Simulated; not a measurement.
**Geometry relaxation, with input and output: Tl₂As₅ (part 1 of 2)**

- system: Tl₂As₅ (Cmmm, 7 atoms in the cell)
- method: DFT PBE, scalar-relativistic, plane waves, PAW, no spin polarisation

The structure was made by a generator, so it may or may not be a known phase.

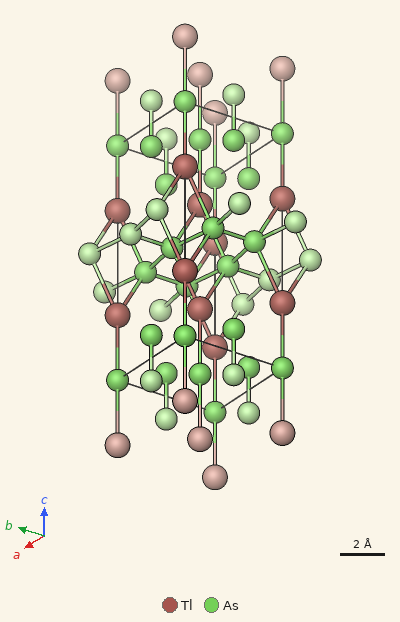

**Figure 1.** The input geometry (ball-and-stick view of the cell 2 times as large as that of the calculation, set on its symmetry axes, seen at an oblique angle; neighbours outside the cell are drawn fainter). An atom can appear more than once, as a periodic image.

**Input file**
```yaml
crystal:
  lattice:
    - [2.6979551026, -2.7593068015, 0.0]
    - [2.6979551026, 2.7593068015, 0.0]
    - [0.0, 0.0, 12.240259279]
  atoms:
    - { symbol: Tl, position: [0.0, 0.0, 0.7225630595] }
    - { symbol: Tl, position: [0.0, 0.0, 0.2774369405] }
    - { symbol: As, position: [0.5, 0.5, 0.9026326313] }
    - { symbol: As, position: [0.5, 0.5, 0.0973673687] }
    - { symbol: As, position: [0.2872452971, 0.7127547029, 0.5] }
    - { symbol: As, position: [0.7127547029, 0.2872452971, 0.5] }
    - { symbol: As, position: [0.0, 0.0, 0.0] }
basis:
  ecutwfc: 420
kpoints:
  mp_grid: { grid: [10, 10, 4] }
hamiltonian:
  xc: pbe
scf:
  occupations: { method: gaussian, width: 0.1 }
output:
  forces: true
  stress: true
  eigenvalues: true
relax:
  adjacent_minimum: "off"
  f_tol: 0.01
  max_steps: 80
  cell: { stress_tol: 0.05 }
```

Run on 1 thread of Intel Xeon @ 2.80GHz (Skylake/Cascade Lake), 24 GiB of memory available, shared host.

Run as:
```bash
dft run input.yaml --threads 1 --pin off --max-ram 2560MiB --backend cpu --events-out ev --progress --plain --runs-dir out
```

**What the program printed**
```
Engine: dft, x86_64-unknown-linux-gnu
Pseudopotentials: kind: paw
Pseudopotential: Tl, paw, valence charge 13, recommended cutoff 420 eV (normal), Tl.paw
Pseudopotential: As, paw, valence charge 15, recommended cutoff 420 eV (normal), As.paw
Functional definition: PBE
  parameter kappa = 0.804
  parameter beta = 0.06672455060314922
  exchange = pbe_x(kappa = kappa, mu = beta*pi^2/3)
  correlation = pbe_c(beta = beta)
Crystal: 7 atoms, lattice volume = 182.245 Å³
Basis set: ecut = 420 eV, 3585 PW (Γ), exchange–correlation on 54×54×180 points (8 copies of the dense FFT grid, shifted against one another)
Bands: 61, of which v1, the nominal top of the filled ones, is band 51 counted from 1 (50 counted from 0)
Symmetry: 8 space group operations
Space group: Cmmm (ITA 65), of the structure as read, at distance tolerance 5.7e-5 Å
k-points: 93 of 400
Non-local potential: Tl, projectors of the file, l = 0: 2, l = 1: 2, l = 2: 2, l = 3: 1
Non-local potential: As, projectors of the file, l = 0: 2, l = 1: 2, l = 2: 3, l = 3: 1
PAW form: soft (Blöchl's): semilocal exchange-correlation on the pseudo side does not see the compensation charge
PAW one-centre angular grid: Tl, 590 points (default); XC on 64 Gauss nodes
PAW one-centre angular grid: As, 590 points (default); XC on 64 Gauss nodes
Initial density: superposition of atomic densities (neutral atoms: chi_scale 0, normalization atom), corrected by the library's trained network
Initial wavefunctions: pseudopotential atomic-orbital guess
Functional: x = pbe(κ = 0.804, μ = 0.2195149727645171), c = pbe(β = 0.06672455060314922)
SCF iter   1: F=—  HF=-47167.594871 eV  |F-HF|=—  |Δ(HF+E_count)|=         —  Δρ=4.47e-3  dr2=6.56e-1  ethr=1.77e-3  ⟨swp⟩=6.2  Hψ=21257  notcnv=0  defer=2
preconditioner: auto → LDOS  [metal: Δε(μ)=0.014 eV  Ē_g=10.538 eV  σ=0.100 eV  W_gap=0.08  n_scr=48 (ndim 8)  ℏωp=19.6 eV  f_vac=0.017  D(μ)=3.53/eV (n_scr^D=18)  β→1.0]
SCF iter   2: F=—  HF=-47167.558369 eV  |F-HF|=—  |Δ(HF+E_count)|=   3.65e-2  Δρ=1.93e-3  dr2=5.88e-2  ethr=6.49e-4  ⟨swp⟩=1.3  Hψ=6643  notcnv=0  defer=142
SCF iter   3: F=—  HF=-47167.554763 eV  |F-HF|=—  |Δ(HF+E_count)|=   3.61e-3  Δρ=7.68e-4  dr2=1.10e-2  ethr=5.82e-5  ⟨swp⟩=2.5  Hψ=7415  notcnv=0  defer=142
SCF iter   4: F=—  HF=-47167.553936 eV  |F-HF|=—  |Δ(HF+E_count)|=   8.28e-4  Δρ=1.61e-4  dr2=4.50e-4  ethr=1.09e-5  ⟨swp⟩=1.2  Hψ=5379  notcnv=0  defer=142
SCF iter   5: F=—  HF=-47167.553912 eV  |F-HF|=—  |Δ(HF+E_count)|=   2.38e-5  Δρ=5.16e-5  dr2=1.63e-5  ethr=4.45e-7  ⟨swp⟩=2.4  Hψ=9106  notcnv=0  defer=142
SCF iter   6: F=—  HF=-47167.553904 eV  |F-HF|=—  |Δ(HF+E_count)|=   7.35e-6  Δρ=1.94e-5  dr2=2.31e-6  ethr=1.61e-8  ⟨swp⟩=2.0  Hψ=9080  notcnv=0  defer=106
SCF iter   7: F=-47167.553904 eV  HF=-47167.553904 eV  |F-HF|=6.93e-9  |Δ(HF+E_count)|=   7.82e-8  Δρ=4.43e-6  dr2=4.02e-8  ethr=9.90e-11  ⟨swp⟩=7.0  Hψ=25299  notcnv=0
SCF 1 converged in 7 iterations: F = -47167.553904 eV  dr2 = 4.02e-8
  greatest PAW one-centre occupation: 0.999 electrons in one spin orbital (limit 2), on the As atom at site 6 (counted from 0), in its partial waves of l = 2
relax step   1: F+E_penalty+E_count = -47167.55390439 eV  Δ(F+E_penalty+E_count) = +0.000e0 eV  max|allowed force component| = 3.521e-1 eV/Å  Δτ_max = 0.0000 Å  P = +0.198 GPa  Ω = 182.245 Å³  (7 SCF iters, dr2 threshold 1.00e-7 eV, accepted)
Crystal: 7 atoms, lattice volume = 181.175 Å³
Basis set: ecut = 420 eV, 3553 PW (Γ), exchange–correlation on 54×54×180 points (8 copies of the dense FFT grid, shifted against one another)
Initial density: handed on by an earlier stage of this run
Initial wavefunctions: those handed on with the density
iter 1 solved again at ethr=2.27e-5 eV; its pass at ethr=3.10e-3 eV (dr2=2.29e-2 eV) is discarded
SCF iter   1: F=—  HF=-47167.605142 eV  |F-HF|=—  |Δ(HF+E_count)|=         —  Δρ=1.58e-3  dr2=2.24e-2  ethr=2.27e-5  ⟨swp⟩=1.1  Hψ=26420  notcnv=0
preconditioner: auto → LDOS  [metal: Δε(μ)=0.005 eV  Ē_g=10.533 eV  σ=0.100 eV  W_gap=0.03  n_scr=48 (ndim 8)  ℏωp=19.7 eV  f_vac=0.018  D(μ)=3.83/eV (n_scr^D=26)  β→1.0]
SCF iter   2: F=—  HF=-47167.603255 eV  |F-HF|=—  |Δ(HF+E_count)|=   1.89e-3  Δρ=7.87e-4  dr2=1.66e-3  ethr=2.21e-5  ⟨swp⟩=2.0  Hψ=7762  notcnv=0
SCF iter   3: F=—  HF=-47167.602878 eV  |F-HF|=—  |Δ(HF+E_count)|=   3.78e-4  Δρ=3.55e-4  dr2=7.10e-4  ethr=1.65e-6  ⟨swp⟩=2.0  Hψ=8960  notcnv=0
SCF iter   4: F=—  HF=-47167.602763 eV  |F-HF|=—  |Δ(HF+E_count)|=   1.15e-4  Δρ=1.16e-4  dr2=1.02e-4  ethr=7.03e-7  ⟨swp⟩=2.0  Hψ=6796  notcnv=0
SCF iter   5: F=—  HF=-47167.602732 eV  |F-HF|=—  |Δ(HF+E_count)|=   3.09e-5  Δρ=2.45e-5  dr2=2.86e-6  ethr=1.01e-7  ⟨swp⟩=2.0  Hψ=8847  notcnv=0
SCF iter   6: F=-47167.602731 eV  HF=-47167.602731 eV  |F-HF|=6.78e-8  |Δ(HF+E_count)|=   1.13e-6  Δρ=7.14e-6  dr2=1.09e-7  ethr=6.93e-10  ⟨swp⟩=5.9  Hψ=24009  notcnv=0
SCF 2 converged in 6 iterations: F = -47167.602731 eV  dr2 = 1.09e-7
relax step   2: F+E_penalty+E_count = -47167.60273098 eV  Δ(F+E_penalty+E_count) = -4.883e-2 eV  max|allowed force component| = 1.774e-1 eV/Å  Δτ_max = 0.0251 Å  P = +0.183 GPa  Ω = 181.175 Å³  energy of the carried Pulay correction = +1.873e-4 eV  (6 SCF iters, dr2 threshold 7.00e-7 eV, accepted)
Crystal: 7 atoms, lattice volume = 180.941 Å³
Basis set: ecut = 420 eV, 3563 PW (Γ), exchange–correlation on 54×54×180 points (8 copies of the dense FFT grid, shifted against one another)
iter 1 solved again at ethr=3.99e-6 eV; its pass at ethr=3.10e-3 eV (dr2=4.03e-3 eV) is discarded
SCF iter   1: F=—  HF=-47167.614769 eV  |F-HF|=—  |Δ(HF+E_count)|=         —  Δρ=1.14e-3  dr2=3.85e-3  ethr=3.99e-6  ⟨swp⟩=2.0  Hψ=30171  notcnv=0
preconditioner: auto → LDOS  [metal: Δε(μ)=0.010 eV  Ē_g=10.529 eV  σ=0.100 eV  W_gap=0.06  n_scr=48 (ndim 8)  ℏωp=19.7 eV  f_vac=0.017  D(μ)=3.66/eV (n_scr^D=18)  β→1.0]
SCF iter   2: F=—  HF=-47167.614140 eV  |F-HF|=—  |Δ(HF+E_count)|=   6.29e-4  Δρ=3.17e-4  dr2=3.84e-4  ethr=3.81e-6  ⟨swp⟩=2.0  Hψ=7991  notcnv=0
SCF iter   3: F=—  HF=-47167.614092 eV  |F-HF|=—  |Δ(HF+E_count)|=   4.74e-5  Δρ=9.19e-5  dr2=2.57e-5  ethr=3.80e-7  ⟨swp⟩=2.0  Hψ=9838  notcnv=0
SCF iter   4: F=—  HF=-47167.614085 eV  |F-HF|=—  |Δ(HF+E_count)|=   7.77e-6  Δρ=3.58e-5  dr2=2.76e-6  ethr=2.54e-8  ⟨swp⟩=2.0  Hψ=10369  notcnv=0
SCF iter   5: F=-47167.614084 eV  HF=-47167.614084 eV  |F-HF|=4.33e-8  |Δ(HF+E_count)|=   5.45e-7  Δρ=8.87e-6  dr2=1.58e-7  ethr=6.93e-10  ⟨swp⟩=6.1  Hψ=24451  notcnv=0
SCF 3 converged in 5 iterations: F = -47167.614084 eV  dr2 = 1.58e-7
relax step   3: F+E_penalty+E_count = -47167.61408409 eV  Δ(F+E_penalty+E_count) = -1.135e-2 eV  max|allowed force component| = 1.241e-1 eV/Å  Δτ_max = 0.0165 Å  P = +0.019 GPa  Ω = 180.941 Å³  energy of the carried Pulay correction = +2.282e-4 eV  (5 SCF iters, dr2 threshold 7.00e-7 eV, accepted)
Crystal: 7 atoms, lattice volume = 181.165 Å³
iter 1 solved again at ethr=2.44e-6 eV; its pass at ethr=3.10e-3 eV (dr2=2.47e-3 eV) is discarded
SCF iter   1: F=—  HF=-47167.617573 eV  |F-HF|=—  |Δ(HF+E_count)|=         —  Δρ=5.93e-4  dr2=2.34e-3  ethr=2.44e-6  ⟨swp⟩=2.0  Hψ=25151  notcnv=0
preconditioner: auto → LDOS  [metal: Δε(μ)=0.006 eV  Ē_g=10.527 eV  σ=0.100 eV  W_gap=0.03  n_scr=48 (ndim 8)  ℏωp=19.7 eV  f_vac=0.018  D(μ)=3.59/eV (n_scr^D=18)  β→1.0]
SCF iter   2: F=—  HF=-47167.617421 eV  |F-HF|=—  |Δ(HF+E_count)|=   1.51e-4  Δρ=1.96e-4  dr2=1.19e-4  ethr=2.32e-6  ⟨swp⟩=2.1  Hψ=6612  notcnv=0
SCF iter   3: F=—  HF=-47167.617389 eV  |F-HF|=—  |Δ(HF+E_count)|=   3.24e-5  Δρ=1.11e-4  dr2=3.87e-5  ethr=1.18e-7  ⟨swp⟩=2.0  Hψ=10388  notcnv=0
SCF iter   4: F=—  HF=-47167.617374 eV  |F-HF|=—  |Δ(HF+E_count)|=   1.46e-5  Δρ=1.88e-5  dr2=1.09e-6  ethr=3.83e-8  ⟨swp⟩=2.0  Hψ=9929  notcnv=0
SCF iter   5: F=-47167.617374 eV  HF=-47167.617374 eV  |F-HF|=1.19e-7  |Δ(HF+E_count)|=   4.23e-8  Δρ=6.16e-6  dr2=1.37e-7  ethr=6.93e-10  ⟨swp⟩=5.4  Hψ=23824  notcnv=0
SCF 4 converged in 5 iterations: F = -47167.617374 eV  dr2 = 1.37e-7
relax step   4: F+E_penalty+E_count = -47167.61737410 eV  Δ(F+E_penalty+E_count) = -3.290e-3 eV  max|allowed force component| = 3.825e-2 eV/Å  Δτ_max = 0.0119 Å  P = +0.054 GPa  Ω = 181.165 Å³  energy of the carried Pulay correction = +1.889e-4 eV  (5 SCF iters, dr2 threshold 7.00e-7 eV, accepted)
Crystal: 7 atoms, lattice volume = 181.633 Å³
iter 1 solved again at ethr=3.68e-5 eV; its pass at ethr=3.10e-3 eV (dr2=3.72e-2 eV) is discarded
SCF iter   1: F=—  HF=-47167.620854 eV  |F-HF|=—  |Δ(HF+E_count)|=         —  Δρ=1.03e-3  dr2=3.76e-2  ethr=3.68e-5  ⟨swp⟩=1.0  Hψ=20020  notcnv=0
preconditioner: auto → LDOS  [metal: Δε(μ)=0.025 eV  Ē_g=10.525 eV  σ=0.100 eV  W_gap=0.14  n_scr=48 (ndim 8)  ℏωp=19.7 eV  f_vac=0.018  D(μ)=3.42/eV (n_scr^D=18)  β→1.0]
SCF iter   2: F=—  HF=-47167.619202 eV  |F-HF|=—  |Δ(HF+E_count)|=   1.65e-3  Δρ=5.39e-4  dr2=1.61e-3  ethr=3.68e-5  ⟨swp⟩=1.1  Hψ=5685  notcnv=0
SCF iter   3: F=—  HF=-47167.618922 eV  |F-HF|=—  |Δ(HF+E_count)|=   2.80e-4  Δρ=1.66e-4  dr2=1.32e-4  ethr=1.60e-6  ⟨swp⟩=2.0  Hψ=9862  notcnv=0
SCF iter   4: F=—  HF=-47167.618889 eV  |F-HF|=—  |Δ(HF+E_count)|=   3.29e-5  Δρ=2.73e-5  dr2=4.78e-6  ethr=1.31e-7  ⟨swp⟩=2.0  Hψ=10284  notcnv=0
SCF iter   5: F=—  HF=-47167.618876 eV  |F-HF|=—  |Δ(HF+E_count)|=   1.31e-5  Δρ=7.67e-6  dr2=1.86e-7  ethr=4.73e-9  ⟨swp⟩=2.0  Hψ=9645  notcnv=0
SCF iter   6: F=-47167.618876 eV  HF=-47167.618876 eV  |F-HF|=1.63e-9  |Δ(HF+E_count)|=   7.24e-8  Δρ=2.37e-6  dr2=9.74e-9  ethr=9.05e-11  ⟨swp⟩=5.0  Hψ=21788  notcnv=0
SCF 5 converged in 6 iterations: F = -47167.618876 eV  dr2 = 9.74e-9
relax step   5: F+E_penalty+E_count = -47167.61887630 eV  Δ(F+E_penalty+E_count) = -1.502e-3 eV  max|allowed force component| = 2.484e-2 eV/Å  Δτ_max = 0.0170 Å  P = +0.000 GPa  Ω = 181.633 Å³  energy of the carried Pulay correction = +1.068e-4 eV  (6 SCF iters, dr2 threshold 9.14e-8 eV, accepted)
Crystal: 7 atoms, lattice volume = 181.948 Å³
Basis set: ecut = 420 eV, 3559 PW (Γ), exchange–correlation on 54×54×180 points (8 copies of the dense FFT grid, shifted against one another)
iter 1 solved again at ethr=6.89e-5 eV; its pass at ethr=3.10e-3 eV (dr2=6.96e-2 eV) is discarded
SCF iter   1: F=—  HF=-47167.623528 eV  |F-HF|=—  |Δ(HF+E_count)|=         —  Δρ=1.43e-3  dr2=7.05e-2  ethr=6.89e-5  ⟨swp⟩=2.0  Hψ=20990  notcnv=0
preconditioner: auto → LDOS  [metal: Δε(μ)=0.001 eV  Ē_g=10.533 eV  σ=0.100 eV  W_gap=0.00  n_scr=50 (ndim 8)  ℏωp=19.7 eV  f_vac=0.017  D(μ)=3.04/eV (n_scr^D=18)  β→1.0]
SCF iter   2: F=—  HF=-47167.620605 eV  |F-HF|=—  |Δ(HF+E_count)|=   2.92e-3  Δρ=9.11e-4  dr2=6.26e-3  ethr=6.89e-5  ⟨swp⟩=1.2  Hψ=5694  notcnv=0
SCF iter   3: F=—  HF=-47167.619667 eV  |F-HF|=—  |Δ(HF+E_count)|=   9.38e-4  Δρ=1.56e-4  dr2=6.79e-5  ethr=6.20e-6  ⟨swp⟩=2.0  Hψ=8419  notcnv=0
SCF iter   4: F=—  HF=-47167.619619 eV  |F-HF|=—  |Δ(HF+E_count)|=   4.86e-5  Δρ=3.62e-5  dr2=3.70e-6  ethr=6.72e-8  ⟨swp⟩=2.0  Hψ=10371  notcnv=0
SCF iter   5: F=—  HF=-47167.619617 eV  |F-HF|=—  |Δ(HF+E_count)|=   1.59e-6  Δρ=1.46e-5  dr2=4.56e-7  ethr=3.66e-9  ⟨swp⟩=2.0  Hψ=10372  notcnv=0
SCF iter   6: F=-47167.619617 eV  HF=-47167.619617 eV  |F-HF|=4.00e-9  |Δ(HF+E_count)|=   8.76e-8  Δρ=3.32e-6  dr2=2.44e-8  ethr=3.82e-11  ⟨swp⟩=3.7  Hψ=23432  notcnv=0
SCF 6 converged in 6 iterations: F = -47167.619617 eV  dr2 = 2.44e-8
relax step   6: F+E_penalty+E_count = -47167.61961703 eV  Δ(F+E_penalty+E_count) = -7.407e-4 eV  max|allowed force component| = 1.247e-2 eV/Å  Δτ_max = 0.0260 Å  P = +0.055 GPa  Ω = 181.948 Å³  energy of the carried Pulay correction = +5.179e-5 eV  (6 SCF iters, dr2 threshold 3.86e-8 eV, accepted)
Crystal: 7 atoms, lattice volume = 182.405 Å³
Basis set: ecut = 420 eV, 3595 PW (Γ), exchange–correlation on 54×54×180 points (8 copies of the dense FFT grid, shifted against one another)
iter 1 solved again at ethr=2.75e-6 eV; its pass at ethr=3.10e-3 eV (dr2=2.77e-3 eV) is discarded
SCF iter   1: F=—  HF=-47167.619654 eV  |F-HF|=—  |Δ(HF+E_count)|=         —  Δρ=2.88e-4  dr2=2.78e-3  ethr=2.75e-6  ⟨swp⟩=2.0  Hψ=23038  notcnv=0
preconditioner: auto → LDOS  [metal: Δε(μ)=0.035 eV  Ē_g=10.512 eV  σ=0.100 eV  W_gap=0.20  n_scr=50 (ndim 8)  ℏωp=19.6 eV  f_vac=0.017  D(μ)=3.17/eV (n_scr^D=18)  β→1.0]
SCF iter   2: F=—  HF=-47167.619509 eV  |F-HF|=—  |Δ(HF+E_count)|=   1.45e-4  Δρ=1.14e-4  dr2=1.03e-4  ethr=2.75e-6  ⟨swp⟩=1.1  Hψ=5681  notcnv=0
SCF iter   3: F=—  HF=-47167.619498 eV  |F-HF|=—  |Δ(HF+E_count)|=   1.09e-5  Δρ=5.71e-5  dr2=1.72e-5  ethr=1.02e-7  ⟨swp⟩=2.0  Hψ=8277  notcnv=0
SCF iter   4: F=—  HF=-47167.619477 eV  |F-HF|=—  |Δ(HF+E_count)|=   2.07e-5  Δρ=8.36e-6  dr2=5.14e-7  ethr=1.70e-8  ⟨swp⟩=2.0  Hψ=7679  notcnv=0
SCF iter   5: F=—  HF=-47167.619473 eV  |F-HF|=—  |Δ(HF+E_count)|=   4.14e-6  Δρ=2.36e-6  dr2=1.28e-8  ethr=1.35e-11  ⟨swp⟩=3.9  Hψ=26945  notcnv=0
SCF iter   6: F=-47167.619473 eV  HF=-47167.619473 eV  |F-HF|=1.68e-9  |Δ(HF+E_count)|=  3.71e-10  Δρ=8.56e-7  dr2=2.56e-9  ethr=1.27e-11  ⟨swp⟩=3.0  Hψ=21511  notcnv=0
SCF 7 converged in 6 iterations: F = -47167.619473 eV  dr2 = 2.56e-9
relax step   7: F+E_penalty+E_count = -47167.61947311 eV  Δ(F+E_penalty+E_count) = +1.439e-4 eV  max|allowed force component| = 1.516e-2 eV/Å  Δτ_max = 0.0032 Å  P = -0.038 GPa  Ω = 182.405 Å³  energy of the carried Pulay correction = -2.787e-5 eV  (6 SCF iters, dr2 threshold 1.36e-8 eV, rejected (line search))
Crystal: 7 atoms, lattice volume = 182.094 Å³
iter 1 solved again at ethr=6.83e-7 eV; its pass at ethr=3.10e-3 eV (dr2=6.90e-4 eV) is discarded
SCF iter   1: F=—  HF=-47167.619730 eV  |F-HF|=—  |Δ(HF+E_count)|=         —  Δρ=1.60e-4  dr2=6.90e-4  ethr=6.83e-7  ⟨swp⟩=2.0  Hψ=24205  notcnv=0
preconditioner: auto → LDOS  [metal: Δε(μ)=0.003 eV  Ē_g=10.522 eV  σ=0.100 eV  W_gap=0.02  n_scr=50 (ndim 8)  ℏωp=19.7 eV  f_vac=0.017  D(μ)=3.15/eV (n_scr^D=18)  β→1.0]
SCF iter   2: F=—  HF=-47167.619691 eV  |F-HF|=—  |Δ(HF+E_count)|=   3.89e-5  Δρ=5.59e-5  dr2=2.30e-5  ethr=6.83e-7  ⟨swp⟩=1.1  Hψ=5682  notcnv=0
SCF iter   3: F=—  HF=-47167.619670 eV  |F-HF|=—  |Δ(HF+E_count)|=   2.02e-5  Δρ=3.74e-5  dr2=6.58e-6  ethr=2.27e-8  ⟨swp⟩=2.0  Hψ=8044  notcnv=0
SCF iter   4: F=—  HF=-47167.619671 eV  |F-HF|=—  |Δ(HF+E_count)|=   8.73e-7  Δρ=7.21e-6  dr2=3.92e-7  ethr=6.51e-9  ⟨swp⟩=2.1  Hψ=7806  notcnv=0
SCF iter   5: F=—  HF=-47167.619671 eV  |F-HF|=—  |Δ(HF+E_count)|=   4.36e-8  Δρ=1.63e-6  dr2=5.56e-9  ethr=3.89e-10  ⟨swp⟩=2.1  Hψ=10193  notcnv=0
SCF iter   6: F=—  HF=-47167.619671 eV  |F-HF|=—  |Δ(HF+E_count)|=   7.32e-9  Δρ=6.57e-7  dr2=9.58e-10  ethr=5.51e-12  ⟨swp⟩=2.0  Hψ=10386  notcnv=0
SCF iter   7: F=—  HF=-47167.619671 eV  |F-HF|=—  |Δ(HF+E_count)|=  2.33e-10  Δρ=1.55e-7  dr2=3.90e-11  ethr=1.00e-12  ⟨swp⟩=3.0  Hψ=25845  notcnv=0
SCF iter   8: F=-47167.619671 eV  HF=-47167.619671 eV  |F-HF|=0.00e0  |Δ(HF+E_count)|=  1.46e-11  Δρ=3.35e-8  dr2=1.61e-12  ethr=1.00e-12  ⟨swp⟩=4.0  Hψ=20182  notcnv=0
SCF 8 converged in 8 iterations: F = -47167.619671 eV  dr2 = 1.61e-12
relax step   8: F+E_penalty+E_count = -47167.61967130 eV  Δ(F+E_penalty+E_count) = -5.428e-5 eV  max|allowed force component| = 2.826e-3 eV/Å  Δτ_max = 0.0018 Å  P = +0.016 GPa  Ω = 182.094 Å³  energy of the carried Pulay correction = +2.636e-5 eV  (8 SCF iters, accepted)
Initial wavefunctions: pseudopotential atomic-orbital guess (no wavefunctions were taken with the density)
iter 1 solved again at ethr=5.29e-8 eV; its pass at ethr=3.10e-3 eV (dr2=5.34e-5 eV) is discarded
SCF iter   1: F=—  HF=-47167.619744 eV  |F-HF|=—  |Δ(HF+E_count)|=         —  Δρ=4.63e-5  dr2=3.92e-7  ethr=5.29e-8  ⟨swp⟩=3.0  Hψ=33364  notcnv=0
preconditioner: auto → LDOS  [metal: Δε(μ)=0.001 eV  Ē_g=10.520 eV  σ=0.100 eV  W_gap=0.01  n_scr=50 (ndim 8)  ℏωp=19.7 eV  f_vac=0.017  D(μ)=3.16/eV (n_scr^D=18)  β→1.0]
SCF iter   2: F=—  HF=-47167.619745 eV  |F-HF|=—  |Δ(HF+E_count)|=   1.28e-6  Δρ=2.77e-6  dr2=9.92e-9  ethr=3.88e-10  ⟨swp⟩=2.0  Hψ=10386  notcnv=0
SCF iter   3: F=—  HF=-47167.619745 eV  |F-HF|=—  |Δ(HF+E_count)|=  7.42e-10  Δρ=9.15e-7  dr2=2.70e-9  ethr=9.82e-12  ⟨swp⟩=2.0  Hψ=10389  notcnv=0
SCF iter   4: F=—  HF=-47167.619745 eV  |F-HF|=—  |Δ(HF+E_count)|=   3.13e-9  Δρ=2.07e-7  dr2=1.21e-10  ethr=2.68e-12  ⟨swp⟩=2.0  Hψ=10382  notcnv=0
SCF iter   5: F=-47167.619745 eV  HF=-47167.619745 eV  |F-HF|=1.46e-11  |Δ(HF+E_count)|=  5.82e-11  Δρ=3.95e-8  dr2=4.25e-12  ethr=1.00e-12  ⟨swp⟩=4.2  Hψ=20545  notcnv=0
SCF 9 converged in 5 iterations: F = -47167.619745 eV  dr2 = 4.25e-12
relax step   9: F+E_penalty+E_count = -47167.61974546 eV  Δ(F+E_penalty+E_count) = -7.416e-5 eV  max|allowed force component| = 2.685e-3 eV/Å  Δτ_max = 0.0000 Å  P = +0.016 GPa  Ω = 182.094 Å³  stress off target by 2.28e-2 GPa  SCF on the basis re-selected at this cell (its energy is not comparable with the rows above)  (5 SCF iters)
```

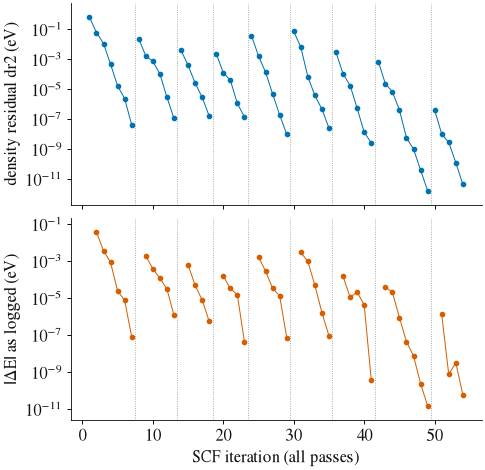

**Figure 2.** Convergence of the self-consistent field: density residual dr2 and size of the energy change against the SCF iteration. The dotted lines part the SCF passes of the relaxation: geometry steps, rejected trials and re-solves on a re-selected basis. The 9 passes take 5 to 8 iterations each, 54 in all.

Timing: the PBE cell relaxation behind this (7 atoms in its input) needed 7.4 min (wall time) on one thread of Intel Xeon at 2.8 GHz (Skylake/Cascade Lake). The machine was shared, and the program was a development build.
